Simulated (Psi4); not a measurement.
**SiCl3 (SMILES Cl[Si](Cl)Cl) at UPBE/cc-pCVTZ (density fitting, sweep point 4)**

Aim: the vertical ionisation energy of SiCl3 at UPBE/cc-pCVTZ (density fitting, sweep point 4), from 2 runs. 

The calculation is run with Psi4 1.11.

### 1 The structure to begin with

The species is SiCl3 (4 atoms), meant as a doublet with charge 0. As SMILES, `Cl[Si](Cl)Cl`. The coordinates come from a PBE0-D4/def2-TZVP relaxation.

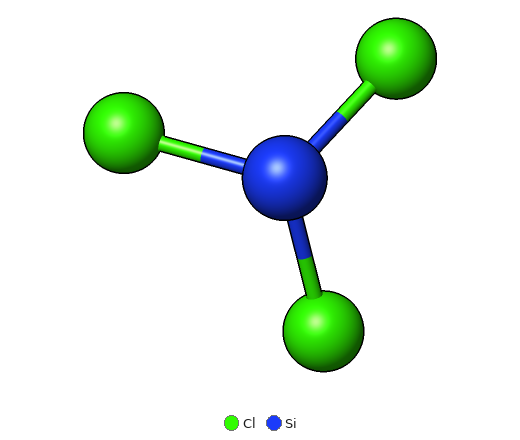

Viewed from a chosen angle; chlorine green, silicon blue.

### 2 A single-point energy at UPBE/cc-pCVTZ (density fitting, sweep point 4)

The input, cl3si.in:

```
memory 1.6 GB

molecule {
  0 2
  Cl    -2.88145439    -1.11796198     1.94660688
  Si     0.21939720     0.73585935     0.58694893
  Cl     3.20251886    -1.70793447     0.41385002
  Cl    -0.54046167     2.08984812    -2.94740584
  units bohr
  symmetry c1
}

set {
  basis cc-pCVTZ
  reference uks
  puream true
  scf_type df
  dft_radial_points 99
  dft_spherical_points 590
  maxiter 100
}

E = energy("pbe")
```

Command:

```sh
$ psi4 cl3si.in cl3si.out -n 1
```

cl3si.out:

```text
[...]
  Running in c1 symmetry.
[...]
  Nuclear repulsion =  322.527487457441566
[...]
  Multiplicity = 2
[...]
  Nalpha       = 33
  Nbeta        = 32
[...]
    Number of basis functions: 236
[...]
   @DF-UKS iter   1: -1669.47883888065121    8.68214e-02   2.78792e-03 ADIIS/DIIS
[...]
   @DF-UKS iter   8: -1669.58452189592117   -1.41096e-07   4.16738e-07 DIIS
[...]
   @S^2 Observed:                7.519461462E-01
[...]
    Orbital Energies [Eh]
    ---------------------
    Alpha Occupied:
       1A   -100.679719     2A   -100.679719     3A   -100.679712
       4A    -65.504856     5A     -9.196612     6A     -9.196610
       7A     -9.196605     8A     -7.016830     9A     -7.016828
      10A     -7.016822    11A     -7.010726    12A     -7.010724
      13A     -7.010719    14A     -7.010080    15A     -7.010079
      16A     -7.010074    17A     -5.148666    18A     -3.559790
      19A     -3.558700    20A     -3.558699    21A     -0.802035
      22A     -0.769658    23A     -0.769649    24A     -0.493777
      25A     -0.397244    26A     -0.397231    27A     -0.357474
      28A     -0.328502    29A     -0.328485    30A     -0.309444
      31A     -0.309430    32A     -0.295405    33A     -0.215140
[...]
  @DF-UKS Final Energy: -1669.58452189592117
   => Energetics <=
    Nuclear Repulsion Energy =            322.5274874574415662
    One-Electron Energy =               -2950.5670121200555513
    Two-Electron Energy =                1063.4666764957321448
    DFT Exchange-Correlation Energy =    -105.0116737290392877
    Empirical Dispersion Energy =           0.0000000000000000
    VV10 Nonlocal Energy =                  0.0000000000000000
    Total Energy =                      -1669.5845218959211707
  UHF NO Occupations:
  HONO-2 :   31  A 1.9998518
  HONO-1 :   32  A 1.9993904
[...]
 Multipole Moments:
 ------------------------------------------------------------------------------------
     Multipole            Electronic (a.u.)      Nuclear  (a.u.)        Total (a.u.)
 ------------------------------------------------------------------------------------
 L = 1.  Multiply by 2.5417464519 to convert [e a0] to [Debye]
 Dipole X            :         -0.0527042            0.0921694            0.0394652
 Dipole Y            :         -0.1769501            0.3091565            0.1322065
 Dipole Z            :         -0.1410862            0.2465790            0.1054928
 Magnitude           :                                                    0.1736801
[...]
```

It took 26 s on 1 thread of Intel Xeon Platinum 8259CL at 2.50GHz (Skylake/Cascade Lake), shared host; peak memory 1.3 GiB.

### 3 The singlet cation, same level

The input, calc.inp:

```
memory 1600 mb

molecule {
  1 1
  Cl    -2.88145439    -1.11796198     1.94660688
  Si     0.21939720     0.73585935     0.58694893
  Cl     3.20251886    -1.70793447     0.41385002
  Cl    -0.54046167     2.08984812    -2.94740584
  units bohr
  symmetry c1
}

set basis cc-pCVTZ
set puream true
set scf_type df
set dft_radial_points 99
set dft_spherical_points 590

E, wfn = energy("pbe", return_wfn=True)
```

Command:

```sh
$ psi4 calc.inp calc.out -n 1
```

calc.out:

```text
[...]
  Running in c1 symmetry.
[...]
  Nuclear repulsion =  322.527487457441566
[...]
  Multiplicity = 1
[...]
  Nalpha       = 32
  Nbeta        = 32
[...]
    Number of basis functions: 236
[...]
   @DF-RKS iter   1: -1669.19489551038600    3.70765e-01   2.41524e-03 ADIIS/DIIS
[...]
   @DF-RKS iter   9: -1669.25788085999966   -3.06841e-09   2.10650e-07 DIIS
[...]
    Orbital Energies [Eh]
    ---------------------
    Doubly Occupied:
       1A   -100.911793     2A   -100.911784     3A   -100.911777
       4A    -65.777681     5A     -9.425933     6A     -9.425927
       7A     -9.425920     8A     -7.247743     9A     -7.247737
      10A     -7.247730    11A     -7.239965    12A     -7.239958
      13A     -7.239951    14A     -7.238363    15A     -7.238356
      16A     -7.238350    17A     -5.416679    18A     -3.830485
      19A     -3.825287    20A     -3.825286    21A     -1.020871
      22A     -0.986697    23A     -0.986693    24A     -0.714019
      25A     -0.613743    26A     -0.613733    27A     -0.570339
      28A     -0.539043    29A     -0.539023    30A     -0.519199
      31A     -0.519188    32A     -0.504335
[...]
  @DF-RKS Final Energy: -1669.25788085999966
   => Energetics <=
    Nuclear Repulsion Energy =            322.5274874574415662
    One-Electron Energy =               -2935.5575610255627907
    Two-Electron Energy =                1048.4298146997145977
    DFT Exchange-Correlation Energy =    -104.6576219915929329
    Empirical Dispersion Energy =           0.0000000000000000
    VV10 Nonlocal Energy =                  0.0000000000000000
    Total Energy =                      -1669.2578808599996592
[...]
 Multipole Moments:
 ------------------------------------------------------------------------------------
     Multipole            Electronic (a.u.)      Nuclear  (a.u.)        Total (a.u.)
 ------------------------------------------------------------------------------------
 L = 1.  Multiply by 2.5417464519 to convert [e a0] to [Debye]
 Dipole X            :          0.0670792            0.0921694            0.1592486
 Dipole Y            :          0.2244660            0.3091565            0.5336225
 Dipole Z            :          0.1786600            0.2465790            0.4252390
 Magnitude           :                                                    0.7006720
[...]
```

Run time: 20 s. Hardware: 1 thread of Intel Xeon Platinum 8259CL at 2.50GHz (Skylake/Cascade Lake), shared host; peak memory 1.3 GiB.

### 4 Results

At UPBE/cc-pCVTZ (density fitting, sweep point 4):

| quantity | value |
| --- | --- |
| doublet SiCl3: total energy | -1669.58452 Eh |
| doublet SiCl3: dipole moment | 0.44 D |
| doublet SiCl3: HOMO energy (highest over α and β) | -5.85 eV |
| doublet SiCl3: LUMO energy (lowest over α and β) | -4.29 eV |
| doublet SiCl3: ⟨S²⟩ | 0.752 |
| singlet cation: total energy | -1669.25788 Eh |
| singlet cation: HOMO energy | -13.72 eV |
| singlet cation: LUMO energy | -11.75 eV |
| singlet cation: HOMO–LUMO gap | 1.97 eV |
| vertical ionisation energy (to the singlet cation) | 8.888 eV |

What this shows: Removing an electron at fixed nuclei costs 8.89 eV (858 kJ/mol). Only the singlet of the ionised species was computed; a triplet could lie lower.
